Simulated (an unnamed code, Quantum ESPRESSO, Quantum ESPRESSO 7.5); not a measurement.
## hBN, 4×4 cell, one N replaced by O: simulated STM images

What would a tunnelling microscope show on hBN, 4×4 cell, one N replaced by O at either bias?

Main program and level: Quantum ESPRESSO 7.5; plane-wave DFT, LDA, GBRV ultrasoft pseudopotentials (geometry and cross-check by the unnamed code with PAW datasets; geometry under PBE).

## 1. Set-up

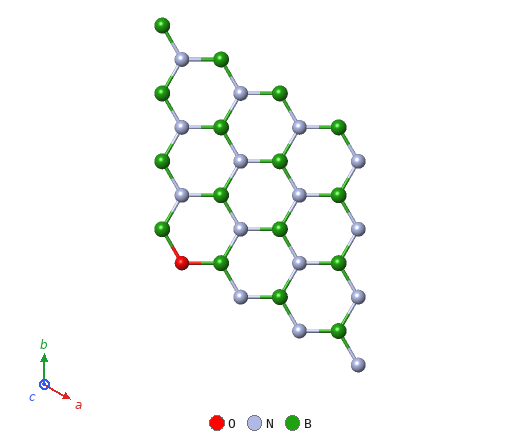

The cell as given, from above (oxygen red, nitrogen light blue, boron green).

The cell holds 32 atoms: 1 O, 15 N and 16 B. Its edges and angles: a = 10.048 Å, b = 10.048 Å, c = 15.000 Å, α = 90.0°, β = 90.0°, γ = 120.0°. It derives from BN. Vacuum lies along c.

Coordinates:

```
O N B
1.0
    10.04800    0.00000    0.00000
    -5.02400    8.70182    0.00000
     0.00000    0.00000   15.00000
O N B
1 15 16
Direct
  0.16667 0.08333 0.50000
  0.16667 0.33333 0.50000
  0.16667 0.58333 0.50000
  0.16667 0.83333 0.50000
  0.41667 0.08333 0.50000
  0.41667 0.33333 0.50000
  0.41667 0.58333 0.50000
  0.41667 0.83333 0.50000
  0.66667 0.08333 0.50000
  0.66667 0.33333 0.50000
  0.66667 0.58333 0.50000
  0.66667 0.83333 0.50000
  0.91667 0.08333 0.50000
  0.91667 0.33333 0.50000
  0.91667 0.58333 0.50000
  0.91667 0.83333 0.50000
  0.08333 0.16667 0.50000
  0.08333 0.41667 0.50000
  0.08333 0.66667 0.50000
  0.08333 0.91667 0.50000
  0.33333 0.16667 0.50000
  0.33333 0.41667 0.50000
  0.33333 0.66667 0.50000
  0.33333 0.91667 0.50000
  0.58333 0.16667 0.50000
  0.58333 0.41667 0.50000
  0.58333 0.66667 0.50000
  0.58333 0.91667 0.50000
  0.83333 0.16667 0.50000
  0.83333 0.41667 0.50000
  0.83333 0.66667 0.50000
  0.83333 0.91667 0.50000
```

## 2. Geometry from the unnamed code

The geometry comes first, from a plane-wave PAW code, so that the later runs on this slab share one structure.

input.yaml

```yaml
crystal:
  lattice:
    - [10.048, 0.0, 0.0]
    - [-5.024, 8.7018232572, 0.0]
    - [0.0, 0.0, 15.0]
  atoms:
    - { symbol: O, position: [0.1666666667, 0.0833333333, 0.5], spin: 1.0 }
    - { symbol: "N", position: [0.1666666667, 0.3333333333, 0.5] }
    - { symbol: "N", position: [0.1666666667, 0.5833333333, 0.5] }
    - { symbol: "N", position: [0.1666666667, 0.8333333333, 0.5] }
    - { symbol: "N", position: [0.4166666667, 0.0833333333, 0.5] }
    - { symbol: "N", position: [0.4166666667, 0.3333333333, 0.5] }
    - { symbol: "N", position: [0.4166666667, 0.5833333333, 0.5] }
    - { symbol: "N", position: [0.4166666667, 0.8333333333, 0.5] }
    - { symbol: "N", position: [0.6666666667, 0.0833333333, 0.5] }
    - { symbol: "N", position: [0.6666666667, 0.3333333333, 0.5] }
    - { symbol: "N", position: [0.6666666667, 0.5833333333, 0.5] }
    - { symbol: "N", position: [0.6666666667, 0.8333333333, 0.5] }
    - { symbol: "N", position: [0.9166666667, 0.0833333333, 0.5] }
    - { symbol: "N", position: [0.9166666667, 0.3333333333, 0.5] }
    - { symbol: "N", position: [0.9166666667, 0.5833333333, 0.5] }
    - { symbol: "N", position: [0.9166666667, 0.8333333333, 0.5] }
    - { symbol: B, position: [0.0833333333, 0.1666666667, 0.5] }
    - { symbol: B, position: [0.0833333333, 0.4166666667, 0.5] }
    - { symbol: B, position: [0.0833333333, 0.6666666667, 0.5] }
    - { symbol: B, position: [0.0833333333, 0.9166666667, 0.5] }
    - { symbol: B, position: [0.3333333333, 0.1666666667, 0.5] }
    - { symbol: B, position: [0.3333333333, 0.4166666667, 0.5] }
    - { symbol: B, position: [0.3333333333, 0.6666666667, 0.5] }
    - { symbol: B, position: [0.3333333333, 0.9166666667, 0.5] }
    - { symbol: B, position: [0.5833333333, 0.1666666667, 0.5] }
    - { symbol: B, position: [0.5833333333, 0.4166666667, 0.5] }
    - { symbol: B, position: [0.5833333333, 0.6666666667, 0.5] }
    - { symbol: B, position: [0.5833333333, 0.9166666667, 0.5] }
    - { symbol: B, position: [0.8333333333, 0.1666666667, 0.5] }
    - { symbol: B, position: [0.8333333333, 0.4166666667, 0.5] }
    - { symbol: B, position: [0.8333333333, 0.6666666667, 0.5] }
    - { symbol: B, position: [0.8333333333, 0.9166666667, 0.5] }
magnetization:
  spin_polarized: true
kpoints:
  mp_grid: { grid: [3, 3, 1] }
hamiltonian:
  xc: pbe
scf:
  occupations: { method: fermi_dirac, width: 0.05 }
  convergence: { dr2_threshold: 1.0e-08 }
relax:
  f_tol: 0.02
output:
  write_potential: true
  write_density: true
  volumetric_format: npy
```

The run is started by

```sh
dft run input.yaml --threads 8 --pin off --max-ram 16384MiB --backend cpu --events-out ev --progress --plain --runs-dir out
```

Numbers of over 12 decimals in the logs are rounded to 6 here.

What it wrote:

```text
Engine: dft, aarch64-unknown-linux-gnu
Pseudopotentials: kind: paw
Pseudopotential: O, paw, valence charge 6, recommended cutoff 420 eV (normal), O.paw
Pseudopotential: N, paw, valence charge 5, recommended cutoff 420 eV (normal), N.paw
Pseudopotential: B, paw, valence charge 3, recommended cutoff 420 eV (normal), B.paw
Functional definition: PBE
  parameter kappa = 0.804
  parameter beta = 0.066725
  exchange = pbe_x(kappa = kappa, mu = beta*pi^2/3)
  correlation = pbe_c(beta = beta)
Crystal: 32 atoms, lattice volume = 1311.539 Å³
Basis set: ecut = 420 eV, 25599 PW (Γ), exchange–correlation on 144×144×216 points (8 copies of the dense FFT grid, shifted against one another)
Bands: 97, of which v1, the nominal top of the filled ones, is band 65 counted from 1 (64 counted from 0)
Symmetry: 12 space group operations
Space group: P-6m2 (ITA 187), of the structure as read, at distance tolerance 1.1e-4 Å
Magnetic group: BNS 187.209 (UNI 1439), of the structure as read, at distance tolerance 1.1e-4 Å
k-points: 3 of 9 (time reversal used)
Non-local potential: O, projectors of the file, l = 0: 2, l = 1: 2, l = 2: 1
Non-local potential: N, projectors of the file, l = 0: 2, l = 1: 2, l = 2: 1
Non-local potential: B, projectors of the file, l = 0: 2, l = 1: 2, l = 2: 1
PAW form: soft (Blöchl's): semilocal exchange-correlation on the pseudo side does not see the compensation charge
PAW one-centre angular grid: O, 110 points (default); XC on 64 Gauss nodes
PAW one-centre angular grid: N, 110 points (default); XC on 64 Gauss nodes
PAW one-centre angular grid: B, 110 points (default); XC on 64 Gauss nodes
Initial density: superposition of atomic densities (neutral atoms: chi_scale 0, normalization atom)
Starting moments: Σ|m| = 1 μB on 1 of 32 sites
Initial wavefunctions: pseudopotential atomic-orbital guess
Functional: x = pbe(κ = 0.804, μ = 0.219515), c = pbe(β = 0.066725)
SCF iter   1: F=—  HF=-8886.535546 eV  |F-HF|=—  |Δ(HF+E_count)|=         —  Δρ=3.97e-2 (↑3.82e-2 ↓3.97e-2)  dr2=8.24e1  dr2_m=6.81e-1  M=0.095 μB ∫|m|=0.257 μB  β_m=0.30  ethr=3.10e-3  ⟨swp⟩=8.3  Hψ=3217  notcnv=0  defer=47
preconditioner: auto → LDOS  [metal: Δε(μ)=0.023 eV  Ē_g=14.016 eV  σ=0.050 eV  W_gap=0.12  n_scr=134 (ndim 8)  ℏωp=10.1 eV  f_vac=0.695  D(μ)=13.84/eV (n_scr^D=54)]
spin=Collinear: LDOS preconditioning applied to the charge; magnetization (m = ρ↑ − ρ↓) channel mixes plain (no charge-response kernel on spin).
SCF iter   2: F=—  HF=-8865.448489 eV  |F-HF|=—  |Δ(HF+E_count)|=    2.11e1  Δρ=2.08e-2 (↑1.96e-2 ↓2.08e-2)  dr2=2.32e1  dr2_m=3.68e-1  M=0.151 μB ∫|m|=0.258 μB  β_m=0.30  ethr=3.10e-3  ⟨swp⟩=4.8  Hψ=1205  notcnv=0  defer=116
SCF iter   3: F=—  HF=-8858.171320 eV  |F-HF|=—  |Δ(HF+E_count)|=    7.28e0  Δρ=9.96e-3 (↑9.61e-3 ↓9.96e-3)  dr2=3.01e0  dr2_m=2.01e-1  M=0.195 μB ∫|m|=0.270 μB  β_m=0.30  ethr=3.10e-3  ⟨swp⟩=9.0  Hψ=1513  notcnv=0  defer=117
SCF iter   4: F=—  HF=-8857.719951 eV  |F-HF|=—  |Δ(HF+E_count)|=   4.51e-1  Δρ=3.73e-3 (↑3.73e-3 ↓3.56e-3)  dr2=2.66e-1  dr2_m=1.10e-1  M=0.215 μB ∫|m|=0.268 μB  β_m=0.30  ethr=2.34e-3  ⟨swp⟩=5.7  Hψ=1124  notcnv=0  defer=110
SCF iter   5: F=—  HF=-8857.807670 eV  |F-HF|=—  |Δ(HF+E_count)|=   8.77e-2  Δρ=2.92e-3 (↑2.92e-3 ↓2.71e-3)  dr2=1.31e-1  dr2_m=6.23e-2  M=0.250 μB ∫|m|=0.290 μB  β_m=0.30  ethr=2.07e-4  ⟨swp⟩=5.5  Hψ=840  notcnv=0  defer=107
SCF iter   6: F=—  HF=-8857.901743 eV  |F-HF|=—  |Δ(HF+E_count)|=   9.41e-2  Δρ=1.87e-3 (↑1.78e-3 ↓1.87e-3)  dr2=4.60e-2  dr2_m=3.52e-2  M=0.290 μB ∫|m|=0.325 μB  β_m=0.30  ethr=1.02e-4  ⟨swp⟩=6.7  Hψ=1159  notcnv=0  defer=102
SCF iter   7: F=—  HF=-8857.909355 eV  |F-HF|=—  |Δ(HF+E_count)|=   7.61e-3  Δρ=1.42e-3 (↑1.37e-3 ↓1.42e-3)  dr2=2.98e-2  dr2_m=2.04e-2  M=0.337 μB ∫|m|=0.373 μB  β_m=0.30  ethr=3.56e-5  ⟨swp⟩=5.2  Hψ=995  notcnv=0  defer=102
Mixer restart at iter 7: flushing history
spin-set hold released at iteration 7 (site moments contracting): the magnetisation degrees of freedom join the quasi-Newton model from the next iteration; the mixer history was flushed
SCF iter   8: F=—  HF=-8857.914243 eV  |F-HF|=—  |Δ(HF+E_count)|=   4.89e-3  Δρ=1.13e-3 (↑1.05e-3 ↓1.13e-3)  dr2=2.47e-2  dr2_m=1.22e-2  M=0.404 μB ∫|m|=0.440 μB  β_m=0.64  ethr=2.31e-5  ⟨swp⟩=1.8  Hψ=504  notcnv=0  defer=102
SCF iter   9: F=—  HF=-8857.931944 eV  |F-HF|=—  |Δ(HF+E_count)|=   1.77e-2  Δρ=6.75e-4 (↑4.39e-4 ↓6.75e-4)  dr2=6.09e-3  dr2_m=3.43e-3  M=0.791 μB ∫|m|=0.859 μB  β_m=0.82  ethr=1.92e-5  ⟨swp⟩=2.5  Hψ=955  notcnv=0  defer=102
SCF iter  10: F=—  HF=-8857.948354 eV  |F-HF|=—  |Δ(HF+E_count)|=   1.64e-2  Δρ=3.90e-4 (↑3.90e-4 ↓3.20e-4)  dr2=1.32e-3  dr2_m=1.34e-3  M=0.961 μB ∫|m|=1.101 μB  β_m=0.91  ethr=4.72e-6  ⟨swp⟩=2.8  Hψ=989  notcnv=0  defer=102
SCF iter  11: F=—  HF=-8857.953197 eV  |F-HF|=—  |Δ(HF+E_count)|=   4.84e-3  Δρ=1.43e-4 (↑1.36e-4 ↓1.43e-4)  dr2=7.52e-4  dr2_m=1.50e-4  M=0.987 μB ∫|m|=1.189 μB  β_m=0.96  ethr=1.02e-6  ⟨swp⟩=3.3  Hψ=1214  notcnv=0  defer=102
SCF iter  12: F=—  HF=-8857.953141 eV  |F-HF|=—  |Δ(HF+E_count)|=   5.56e-5  Δρ=1.52e-4 (↑1.52e-4 ↓1.07e-4)  dr2=5.41e-4  dr2_m=1.09e-4  M=0.984 μB ∫|m|=1.180 μB  β_m=0.77  ethr=5.83e-7  ⟨swp⟩=2.2  Hψ=936  notcnv=0  defer=102
SCF iter  13: F=—  HF=-8857.953048 eV  |F-HF|=—  |Δ(HF+E_count)|=   9.31e-5  Δρ=1.17e-4 (↑1.17e-4 ↓8.05e-5)  dr2=8.07e-5  dr2_m=1.15e-4  M=0.984 μB ∫|m|=1.180 μB  β_m=0.81  ethr=4.20e-7  ⟨swp⟩=2.2  Hψ=902  notcnv=0  defer=102
SCF iter  14: F=—  HF=-8857.953351 eV  |F-HF|=—  |Δ(HF+E_count)|=   3.03e-4  Δρ=6.93e-5 (↑6.93e-5 ↓4.07e-5)  dr2=5.90e-5  dr2_m=3.38e-5  M=0.987 μB ∫|m|=1.193 μB  β_m=0.90  ethr=6.25e-8  ⟨swp⟩=2.8  Hψ=1013  notcnv=0  defer=102
SCF iter  15: F=—  HF=-8857.953163 eV  |F-HF|=—  |Δ(HF+E_count)|=   1.89e-4  Δρ=3.17e-5 (↑3.17e-5 ↓2.12e-5)  dr2=1.84e-5  dr2_m=5.96e-6  M=0.990 μB ∫|m|=1.202 μB  β_m=0.88  ethr=4.58e-8  ⟨swp⟩=3.5  Hψ=1045  notcnv=0  defer=102
SCF iter  16: F=—  HF=-8857.953185 eV  |F-HF|=—  |Δ(HF+E_count)|=   2.27e-5  Δρ=1.38e-5 (↑1.38e-5 ↓1.16e-5)  dr2=4.99e-6  dr2_m=1.31e-6  M=0.991 μB ∫|m|=1.205 μB  β_m=0.94  ethr=1.43e-8  ⟨swp⟩=3.3  Hψ=951  notcnv=0  defer=102
SCF iter  17: F=—  HF=-8857.953127 eV  |F-HF|=—  |Δ(HF+E_count)|=   5.89e-5  Δρ=6.07e-6 (↑6.07e-6 ↓5.64e-6)  dr2=1.27e-6  dr2_m=1.63e-7  M=0.991 μB ∫|m|=1.209 μB  β_m=0.84  ethr=3.87e-9  ⟨swp⟩=3.0  Hψ=1024  notcnv=0  defer=102
SCF iter  18: F=—  HF=-8857.953129 eV  |F-HF|=—  |Δ(HF+E_count)|=   2.34e-6  Δρ=2.10e-6 (↑2.10e-6 ↓1.45e-6)  dr2=1.36e-7  dr2_m=9.61e-9  M=0.991 μB ∫|m|=1.208 μB  β_m=0.78  ethr=9.83e-10  ⟨swp⟩=4.3  Hψ=1037  notcnv=0  defer=102
[...]
SCF iter   6: F=—  HF=-8858.143343 eV  |F-HF|=—  |Δ(HF+E_count)|=   7.15e-7  Δρ=7.39e-7 (↑5.57e-7 ↓7.39e-7)  dr2=3.52e-8  dr2_m=2.18e-9  M=0.973 μB ∫|m|=1.248 μB  β_m=0.79  ethr=1.02e-10  ⟨swp⟩=4.7  Hψ=947  notcnv=0  defer=97
SCF iter   7: F=-8858.143343 eV  HF=-8858.143343 eV  |F-HF|=8.23e-8  |Δ(HF+E_count)|=   3.36e-7  Δρ=2.49e-7 (↑2.37e-7 ↓2.49e-7)  dr2=6.48e-9  dr2_m=9.04e-11  M=0.973 μB ∫|m|=1.248 μB  ethr=7.75e-12  ⟨swp⟩=9.3  Hψ=3362  notcnv=0
SCF 5 converged in 7 iterations: F = -8858.143343 eV  dr2 = 6.48e-9
relax step   5: F+E_penalty+E_count = -8858.14334323 eV  Δ(F+E_penalty+E_count) = -1.699e-4 eV  max|allowed force component| = 2.869e-3 eV/Å  Δτ_max = 0.0010 Å  (7 SCF iters, accepted)
NSCF: frozen V_eff on 3 k-points
the search or the solves at the SCF's close may have found levels that the self-consistency loop had missed (the run counts none). By its estimate they hold under 1e-12 electrons; where the run keeps them, the occupations were computed again with them
the band table was solved once a step of the walk had ended and its energy, with any forces and stress, was formed, with the checks that follow a solve (4660 applications of the Hamiltonian). They found nothing against the state; the energy, forces and stress were not computed again (output.eigenvalues in the input reference)
WARN: The output density's exchange-correlation potential varies sharply where the density is thin. Do not read a vacuum level from v_tot or v_xc, or from such a field of the output density. On a cell that repeats whose density bears no net charge and no dipole along the vacuum's axis use v_es (v_loc + v_h of the components); under efield.dipole_correction with no amplitude use v_es + v_field, which holds any externa [...]
SCF converged after 7 iterations
Magnetization: 0.9730 μB (64.9865 up, 64.0135 down)
Absolute magnetization: 1.2485 μB (∫|ρ↑−ρ↓|, with the PAW one-centre terms)
Spin contamination: 0.0063 ħ² per cell (⟨S²⟩ above its minimum at these occupations)
Per-site moments (μB) at R_I (Å): [(0.019113, 0.617855), (-0.00943925, 0.586815), (-0.00426928, 0.597187), (-0.00943925, 0.586815), (-0.00943925, 0.586815), (-0.00943925, 0.586815), (-0.00958866, 0.593886), (-0.00958866, 0.593886), (-0.00426928, 0.597187), (-0.0022209, 0.597605), (-0.00426928, 0.597187), (-0.00958866, 0.593886), (-0.00943925, 0.586815), (-0.0022209, 0.597605), (-0.0022209, 0.597605), (-0.00943925, 0. [...]
Free energy (F): -8858.143343 eV
Harris-Foulkes:  -8858.143343 eV  (|F-HF|=8.23e-8)
Internal energy: -8858.073845 eV  (E = F + TS)
E sigma→0 (E₀):  -8858.108594 eV
Entropy (-TS):   -0.069498 eV (-2.172 meV/atom)
Fermi energy:    0.941145 eV
--- Per-component energies (eV) ---
  E_band       = -1401.028761
  E_kinetic    = 2968.955441
  E_local      = -38147.477046  (includes V_loc(G=0)·N_el)
  E_nonlocal   = 924.656527
  E_hartree    = 17537.594915
  E_xc         = -1483.898026
  E_vxc        = -1841.299996  (∫ρ·V_xc dr)
  E_paw        = -3338.977902  (= ΣΔE_a)
  E_vpaw       = -381.065010  (= ΣTr[D̂ρ^β])
  E_aug_tail   = 0.004037  (compensation charges beyond the density's cutoff)
  E_ewald      = 12681.068209
  E_smearing   = -0.069498  (= −TS)
  E_closure    = -0.000000  (closes the sum)
  Σ components = -8858.143343   (vs F -8858.143343, Δ=0.00e0)
--- Forces (eV/Å), atoms counted from 1 ---
  atom   1  O      0.00000000     0.00000000     0.00000000
  atom   2  N      0.00080530     0.00129965     0.00000000
  atom   3  N     -0.00105496    -0.00060908     0.00000000
  atom   4  N      0.00152817     0.00004758     0.00000000
  atom   5  N      0.00072288    -0.00134723     0.00000000
  atom   6  N     -0.00080530     0.00129965     0.00000000
  atom   7  N      0.00000000     0.00164228     0.00000000
  atom   8  N      0.00142226    -0.00082114     0.00000000
  atom   9  N      0.00000000     0.00121816     0.00000000
  atom  10  N      0.00213710     0.00123385     0.00000000
  atom  11  N      0.00105496    -0.00060908     0.00000000
  atom  12  N     -0.00142226    -0.00082114     0.00000000
  atom  13  N     -0.00072288    -0.00134723     0.00000000
  atom  14  N     -0.00213710     0.00123385     0.00000000
  atom  15  N      0.00000000    -0.00246771     0.00000000
  atom  16  N     -0.00152817     0.00004758     0.00000000
  atom  17  B      0.00077272    -0.00044613     0.00000000
  atom  18  B     -0.00110443     0.00126868     0.00000000
  atom  19  B      0.00054649    -0.00159081     0.00000000
  atom  20  B      0.00000000     0.00089226     0.00000000
  atom  21  B     -0.00077272    -0.00044613     0.00000000
  atom  22  B      0.00000000    -0.00230648     0.00000000
  atom  23  B      0.00248506     0.00143475     0.00000000
  atom  24  B     -0.00199747     0.00115324     0.00000000
  atom  25  B      0.00165092     0.00032213     0.00000000
  atom  26  B      0.00110443     0.00126868     0.00000000
  atom  27  B     -0.00248506     0.00143475     0.00000000
  atom  28  B      0.00000000    -0.00286950     0.00000000
  atom  29  B     -0.00165092     0.00032213     0.00000000
  atom  30  B      0.00000000    -0.00000000     0.00000000
  atom  31  B     -0.00054649    -0.00159081     0.00000000
  atom  32  B      0.00199747     0.00115324     0.00000000
  max |Σ_I F_I| component: 4.97e-17 eV/Å
--- Band table (eV; the first three rows and the last of 6) ---
  k-point 0 ↑: bands = [... 61 lower, -4.4553, -4.4553, -4.4513, 0.7889, 0.9489, 1.0398, 1.0398, 1.6636, ... 28 higher]
  k-point 1 ↑: bands = [... 61 lower, -4.4962, -4.0451, -3.9156, 0.9263, 1.0826, 1.1237, 1.1687, 1.3518, ... 28 higher]
  k-point 2 ↑: bands = [... 61 lower, -4.1444, -4.0515, -3.6803, 0.8984, 0.9172, 0.9859, 1.2142, 1.4437, ... 28 higher]
  k-point 2 ↓: bands = [... 61 lower, -4.1176, -4.0488, -3.6841, 1.1786, 1.2386, 1.2824, 1.3455, 1.5950, ... 28 higher]
--- Relaxed structure (5 steps of the walk, 5 accepted, 0 SCFs on fresh bases) ---
  F+E_penalty+E_count = -8858.14334323 eV   max|allowed force component| = 2.869e-3 eV/Å
  atoms:
    - { symbol: O, position: [0.166667, 0.083333, 0.5] }
    - { symbol: N, position: [0.166970, 0.332789, 0.5] }
    - { symbol: N, position: [0.166756, 0.583378, 0.5] }
    - { symbol: N, position: [0.166970, 0.834181, 0.5] }
    - { symbol: N, position: [0.415819, 0.083030, 0.5] }
    - { symbol: N, position: [0.415819, 0.332789, 0.5] }
    - { symbol: N, position: [0.416745, 0.583490, 0.5] }
    - { symbol: N, position: [0.416745, 0.833255, 0.5] }
    - { symbol: N, position: [0.666622, 0.083244, 0.5] }
    - { symbol: N, position: [0.666546, 0.333273, 0.5] }
    - { symbol: N, position: [0.666622, 0.583378, 0.5] }
    - { symbol: N, position: [0.666510, 0.833255, 0.5] }
    - { symbol: N, position: [0.917211, 0.083030, 0.5] }
    - { symbol: N, position: [0.916727, 0.333273, 0.5] }
    - { symbol: N, position: [0.916727, 0.583454, 0.5] }
    - { symbol: N, position: [0.917211, 0.834181, 0.5] }
    - { symbol: B, position: [0.080603, 0.169397, 0.5] }
    - { symbol: B, position: [0.083213, 0.417008, 0.5] }
    - { symbol: B, position: [0.083213, 0.666205, 0.5] }
    - { symbol: B, position: [0.080603, 0.911205, 0.5] }
    - { symbol: B, position: [0.338795, 0.169397, 0.5] }
    - { symbol: B, position: [0.334020, 0.418039, 0.5] }
    - { symbol: B, position: [0.333821, 0.666910, 0.5] }
    - { symbol: B, position: [0.334020, 0.915980, 0.5] }
    - { symbol: B, position: [0.583795, 0.166787, 0.5] }
    - { symbol: B, position: [0.583795, 0.417008, 0.5] }
    - { symbol: B, position: [0.583090, 0.666910, 0.5] }
    - { symbol: B, position: [0.583090, 0.916179, 0.5] }
    - { symbol: B, position: [0.832992, 0.166787, 0.5] }
    - { symbol: B, position: [0.833333, 0.416667, 0.5] }
    - { symbol: B, position: [0.832992, 0.666205, 0.5] }
    - { symbol: B, position: [0.831961, 0.915980, 0.5] }
```

The job ended after 77 s (8 threads of Arm Neoverse V1, shared host; peak memory 3.6 GiB).

The steps of the relaxation:

| step | energy less that of the first step (eV) | largest force component (eV/Å) |
| --- | --- | --- |
| 1 | 0.0000 | 2.1546 |
| 2 | -0.1196 | 1.2988 |
| 3 | -0.1862 | 0.2064 |
| 4 | -0.1900 | 0.0506 |
| 5 | -0.1902 | 0.0029 |

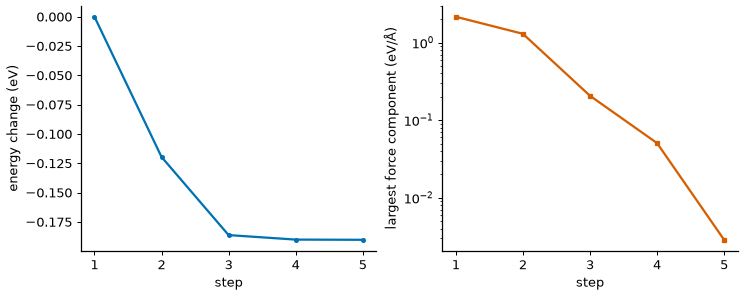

Energy and largest force along the relaxation.

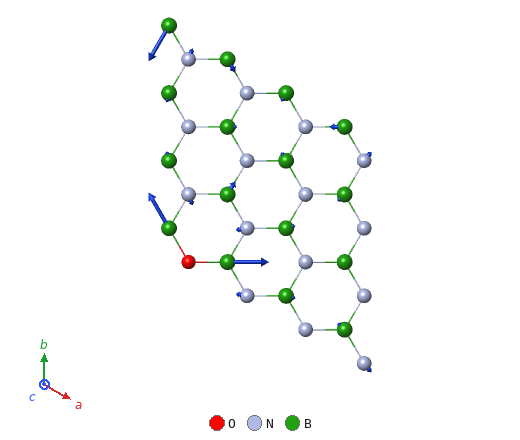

Displacements in the relaxation, exaggerated; the longest in the cell stands for 0.05 Å.

The atoms that moved most (Å):

| atom | dx | dy | dz | length |
| --- | --- | --- | --- | --- |
| B17 | -0.041 | 0.024 | 0.000 | 0.048 |
| B20 | 0.000 | -0.048 | 0.000 | 0.048 |
| B21 | 0.041 | 0.024 | 0.000 | 0.048 |
| B32 | -0.010 | -0.006 | 0.000 | 0.012 |
| B22 | 0.000 | 0.012 | 0.000 | 0.012 |
| B24 | 0.010 | -0.006 | 0.000 | 0.012 |
| N13 | 0.007 | -0.003 | 0.000 | 0.007 |
| N2 | 0.006 | -0.005 | 0.000 | 0.007 |

The relaxation lowers the energy by 6 meV an atom.

Numbers from this step:

| Item | Value |
| --- | --- |
| free energy | -8858.1433 eV |
| energy at zero smearing | -8858.1086 eV |
| smearing term TS | 0.06950 eV |
| Fermi energy | 0.9411 eV |
| magnetization | 0.9730 μB |
| absolute magnetization | 1.249 μB |
| symmetry operations | 12 |

(Part 1 of 6 ends here.)

[Logs are printed without paths, hosts, clocks, repeated set-up lines and the standing remarks that a program may print on its own settings, such as how far it seeks lower states.]

[Hosts, paths, dates, database ids (printed as entryN), source tags and the programs' standing remarks are cut or masked in the printed files.]

[Maps of the electrostatic potential energy from the unnamed code leave out the sawtooth potential of an applied field or a dipole correction, so their vacuum need not be flat; planar profiles and work functions include it.]
